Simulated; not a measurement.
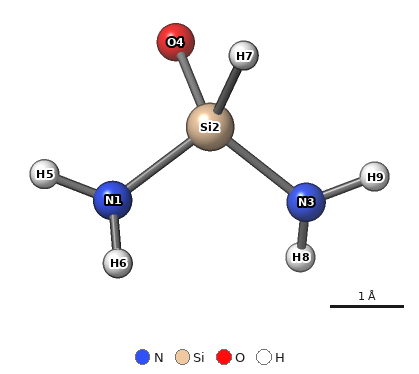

*The input geometry (ball-and-stick view, seen at a tilt; atoms are numbered from 1 in the order of the input).*

Bond lengths as drawn: H–N 1.01 to 1.02 Å, H–Si 1.51 Å, N–Si 1.71 Å and O–Si 1.68 Å.

Single-point calculation, with input and output: SiN₂H₅O

The run: single-point calculation of SiN₂H₅O, multiplicity 2. Method and program: PBE/def2-SVP, UKS.

The geometry was optimised with r2SCAN/def2-SVP.

## Input
```yaml
crystal:
  periodic: [false, false, false]
  atoms:
    - {symbol: "N", position_ang: [-0.768706, 1.247318, -0.111530]}
    - {symbol: Si, position_ang: [0.471046, 0.087272, 0.106263]}
    - {symbol: "N", position_ang: [-0.265787, -1.247461, 0.890330]}
    - {symbol: O, position_ang: [1.266951, -0.056785, -1.367047]}
    - {symbol: H, position_ang: [-0.647101, 2.036157, -0.736391]}
    - {symbol: H, position_ang: [-1.483291, 1.409838, 0.588797]}
    - {symbol: H, position_ang: [1.722531, 0.388090, 0.889051]}
    - {symbol: H, position_ang: [-1.138563, -1.630524, 0.539541]}
    - {symbol: H, position_ang: [0.305419, -1.967607, 1.320486]}
basis:
  gaussian: {orbitals: def2-SVP}
magnetization: {spin_polarized: true, initial_magnetization: 1}
hamiltonian: {xc: pbe}
```

Run on 1 thread of Arm Neoverse V2, 112 GiB of memory available, shared host.

Launch command:
```bash
dft run molecule.yaml --threads 1 --pin off --max-ram 3480MiB --events-out events.jsonl --progress --plain --runs-dir runs
```

## What the program printed
```
Functional definition: PBE
  name "PBE"
  parameter kappa = 0.804
  parameter beta = 0.06672455060314922
  exchange = pbe_x(kappa = kappa, mu = beta*pi^2/3)
  correlation = pbe_c(beta = beta)
973 factors; their error is unknown
mean field evaluation 1: about -12954.1121 eV, gradient 6.3e1 eV
mean field evaluation 2: about -12907.7831 eV, gradient 1.1e2 eV
mean field evaluation 4: about -12959.8802 eV, gradient 4.1e1 eV
mean field evaluation 8: about -12970.0499 eV, gradient 4.9e-1 eV
mean field evaluation 16: about -12969.9925 eV, gradient 2.1e-3 eV
mean field evaluation 32: about -12968.7234 eV, gradient 8.5e0 eV
mean field -12969.99254460 eV, -476.6384346373 hartree, gradient 6.5e-6 eV, S^2 0.752447; 9 other end points of the search recorded, 0 dependent functions left out
reference -12969.99257733 eV, -476.6384358400 hartree; 21, 20 occupied and 64, 65 virtual orbitals, 973 factors
Total energy: -12969.99257733 eV, -476.6384358400 hartree
```

## Results in brief

| quantity | value |
| --- | --- |
| outcome | converged |
| total energy | −476.638436 hartree |
| basis functions | 85 |
| ⟨S²⟩ | 0.752 |
| SCF solution under orbital rotations | stable |
| wall time | 9.6 s |
| peak memory | 0.17 GiB |
